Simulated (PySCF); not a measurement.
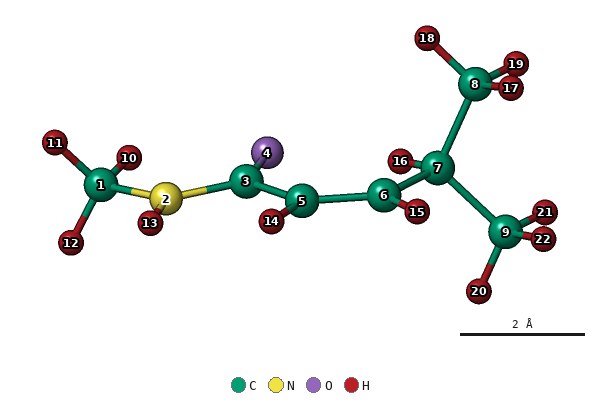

*The structure (ball-and-stick view, seen at a tilt; atoms are numbered from 1 in the order of the input).*

C$_{7}$H$_{13}$NO: NMR shielding calculation

System: C$_{7}$H$_{13}$NO.
Method: GIAO B97-2/6-31G* NMR shielding, non-relativistic, gas phase (PySCF 2.14.0).

The geometry comes from this level: GFN2-xTB. Figures and captions count atoms from 1; the log counts them from 0 in places.

**Log**
```
coarse grid: 17816 points
cycle   1  E = -404.3000071918  dE =  1.169e+00  |g| = 9.035e-01  |ddm| = 4.247e+00
cycle   2  E = -403.6662943040  dE =  6.337e-01  |g| = 1.939e+00  |ddm| = 3.266e+00
cycle   3  E = -404.4647775596  dE = -7.985e-01  |g| = 2.643e-01  |ddm| = 2.633e+00
cycle   4  E = -404.4803692468  dE = -1.559e-02  |g| = 8.577e-02  |ddm| = 3.246e-01
cycle   5  E = -404.4818217414  dE = -1.452e-03  |g| = 2.874e-02  |ddm| = 8.128e-02
cycle   6  E = -404.4820079092  dE = -1.862e-04  |g| = 6.291e-03  |ddm| = 3.001e-02
cycle   7  E = -404.4820166946  dE = -8.785e-06  |g| = 1.345e-03  |ddm| = 6.716e-03
final grid: 170496 points
cycle   8  E = -404.3980565232  dE = -4.662e-05  |g| = 6.497e-03  |ddm| = 2.846e-02
cycle   9  E = -404.3980357173  dE =  2.081e-05  |g| = 1.204e-02  |ddm| = 1.684e-02
cycle  10  E = -404.3980656438  dE = -2.993e-05  |g| = 1.639e-03  |ddm| = 1.172e-02
cycle  11  E = -404.3980662564  dE = -6.126e-07  |g| = 1.918e-04  |ddm| = 1.630e-03
cycle  12  E = -404.3980662588  dE = -2.360e-09  |g| = 1.644e-04  |ddm| = 3.615e-04
cycle  13  E = -404.3980662658  dE = -7.013e-09  |g| = 3.090e-05  |ddm| = 1.751e-04
cycle  14  E = -404.3980662660  dE = -2.210e-10  |g| = 7.571e-06  |ddm| = 3.155e-05
```

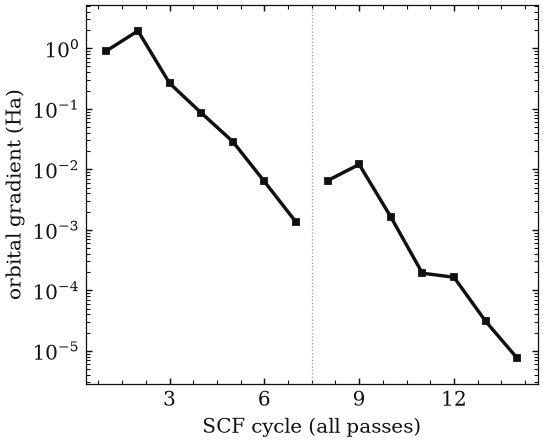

*Convergence of the self-consistent field: orbital gradient against the SCF cycle. The dotted line marks the change from a coarse to the final integration grid.*

The first 7 cycles use a coarse grid, the final grid takes over at cycle 8, and the field converges after 14 cycles in all.

```
converged SCF energy = -404.3980662660

GIAO shielding tensors (ppm)
atom      isotropic    diamagn.    paramagn.     s11        s22        s33       span
  0 C      170.145     242.582     -72.437    144.222    172.092    194.120     49.898
  1 N      157.844     327.889    -170.046     82.861    172.466    218.204    135.343
  2 C       44.779     247.920    -203.141    -28.276     52.995    109.618    137.894
  3 O        9.689     405.193    -395.504   -251.496   -103.988    384.550    636.046
  4 C       83.031     259.444    -176.413     -1.573    101.414    149.252    150.826
  5 C       47.140     255.306    -208.166    -60.165     50.357    151.228    211.394
  6 C      168.344     246.594     -78.250    152.201    171.172    181.659     29.458
  7 C      172.553     248.747     -76.194    158.423    166.310    192.927     34.503
  8 C      172.697     248.948     -76.251    161.591    163.765    192.736     31.146
  9 H       28.226      27.525       0.701     23.692     29.292     31.693      8.001
 10 H       30.223      27.140       3.084     25.059     28.629     36.982     11.923
 11 H       30.218      27.379       2.839     25.046     28.599     37.009     11.962
 12 H       28.511      33.083      -4.573     21.511     30.871     33.150     11.639
 13 H       27.460      32.916      -5.456     24.687     25.898     31.796      7.109
 14 H       26.321      32.275      -5.954     23.318     25.399     30.246      6.927
 15 H       27.392      33.477      -6.084     21.701     25.513     34.964     13.263
 16 H       31.786      31.274       0.512     28.744     29.970     36.644      7.900
 17 H       31.329      31.089       0.240     26.756     30.213     37.019     10.263
 18 H       31.350      30.928       0.422     27.714     28.909     37.428      9.715
 19 H       31.424      30.992       0.433     27.080     29.801     37.392     10.312
 20 H       31.404      30.801       0.603     27.603     29.125     37.485      9.882
 21 H       31.825      31.211       0.614     28.806     29.979     36.689      7.883
```

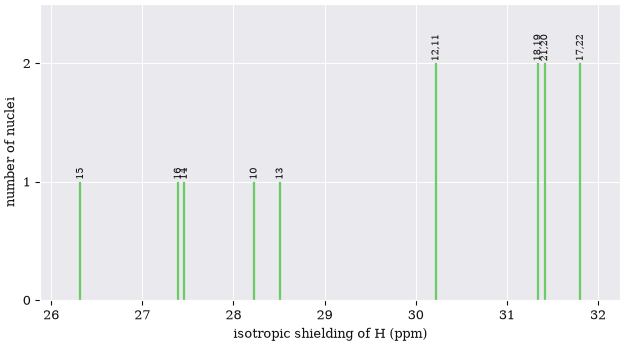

*Isotropic shieldings of the hydrogen nuclei in this fixed geometry, labelled by atom number; shielding grows to the right, so chemical shift grows to the left.*

The least shielded is H15 (26.3 ppm), the most shielded H22 (31.8 ppm).

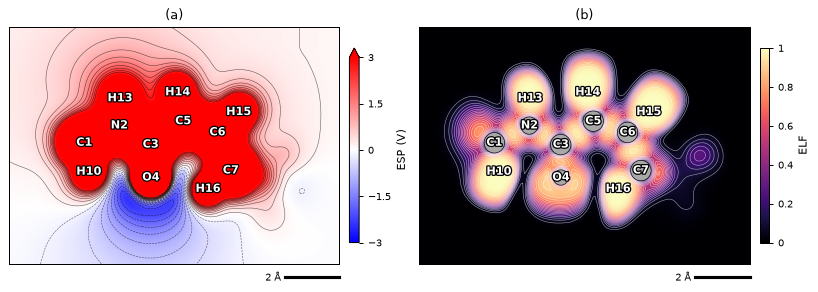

*(a) molecular electrostatic potential; (b) ELF on the plane of atoms C3, C5 and C6. Grey discs, where drawn, cover atomic cores.*

C–O (1.22 Å): the ELF peaks at about 0.90 between the atoms (a double or triple bond). C–C (1.33 Å): the ELF peaks at about 0.95 between the atoms (a double or triple bond). C–N (1.36 Å): the ELF peaks at about 0.95 between the atoms, which marks a shared electron pair. N–H (1.01 Å): the ELF climbs to about 1 towards the hydrogen, as it does in any bond to H; a covalent bond by its length. C–N (1.44 Å): the ELF peaks at about 0.95 between the atoms, which marks a shared electron pair.

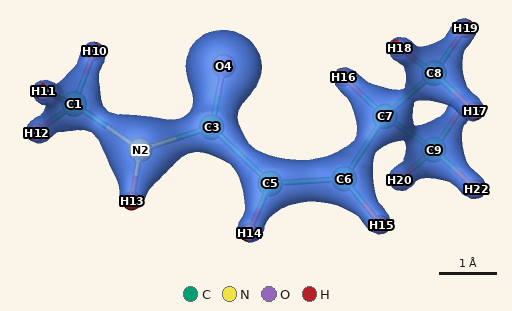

*Isosurface of the electron density at 1.5 e/Å³ (blue), seen face on.*

At this value the surface is in one piece. On the grid the lowest density along these lines, outside the cores, is 2.8 e/Å³ (C–O, 1.22 Å), 2.3 e/Å³ (C–C, 1.33 Å), 2.2 e/Å³ (C–N, 1.36 Å) and 2.3 e/Å³ (N–H, 1.01 Å).

The run was set up as follows.

**Input file**
```
{"job": {"xc": "B97-2", "basis": "6-31G*", "kind": "nmr", "pop": true}, "charge": 0, "multiplicity": 1}
C      3.836480     0.673986    -0.371237
N      2.733429    -0.218698    -0.617517
C      1.447815     0.108315    -0.315825
O      1.163612     1.186103     0.175142
C      0.486850    -0.964668    -0.653454
C     -0.819111    -0.959698    -0.393550
C     -1.605598     0.117887     0.278748
C     -2.522368     0.779254    -0.754766
C     -2.431317    -0.483586     1.416701
H      3.419954     1.594058     0.036522
H      4.369738     0.896304    -1.298055
H      4.535554     0.243343     0.349508
H      2.942600    -1.122256    -1.009462
H      0.917553    -1.822628    -1.155483
H     -1.406460    -1.819381    -0.700887
H     -0.922931     0.869647     0.677167
H     -3.188777     0.044490    -1.203966
H     -1.930966     1.240826    -1.541530
H     -3.125457     1.548848    -0.279426
H     -1.781631    -0.950763     2.153487
H     -3.008739     0.293778     1.911149
H     -3.120640    -1.235774     1.035769
```

The first line tells a small driver script what to run in PySCF; the rest is the geometry in Å.

Launched with:
```bash
OMP_NUM_THREADS=1 python <driver script> task.json out
```

**Results in brief**

```csv
quantity,value
outcome,converged
total energy,−404.398066 hartree
HOMO,−6.54 eV
LUMO,−0.46 eV
dipole moment,3.00 D
"isotropic shielding, C",44.8 to 172.7 ppm
"isotropic shielding, N",157.8 ppm
"isotropic shielding, O",9.7 ppm
"isotropic shielding, H",26.3 to 31.8 ppm
hardware,"1 CPU thread, shared host"
wall time,35 s
peak memory,0.75 GiB
```

Hardware used: one thread of Intel Xeon Platinum 8375C. The machine was shared with other jobs.
